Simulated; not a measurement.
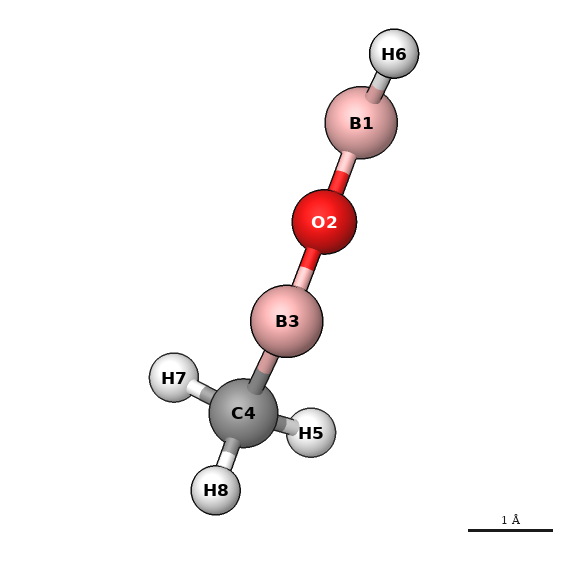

Orthographic view with a scale bar. The computed structure is the end point of a PBE0-D4/def2-TZVP optimisation. No frequency run is at hand to confirm it as a minimum.

Reconstruct the coordinates (Å) as seen: x to the right, y up, z towards the viewer, origin at the mean of the atomic positions.

```xyz
8
CH4B2O
B    0.86   2.16   0.00
O    0.42   0.98   0.40
B   -0.02  -0.20   0.69
C   -0.54  -1.30  -0.26
H    0.26  -1.53  -0.98
H    1.25   2.98   0.78
H   -1.37  -0.87  -0.85
H   -0.87  -2.22   0.21
```

The PBE0-D4/def2-TZVP run behind this (8 atoms in its input) took 19 s of wall time on 2 threads of Intel Xeon 6975P-C. The host was shared, and the program was a development build.
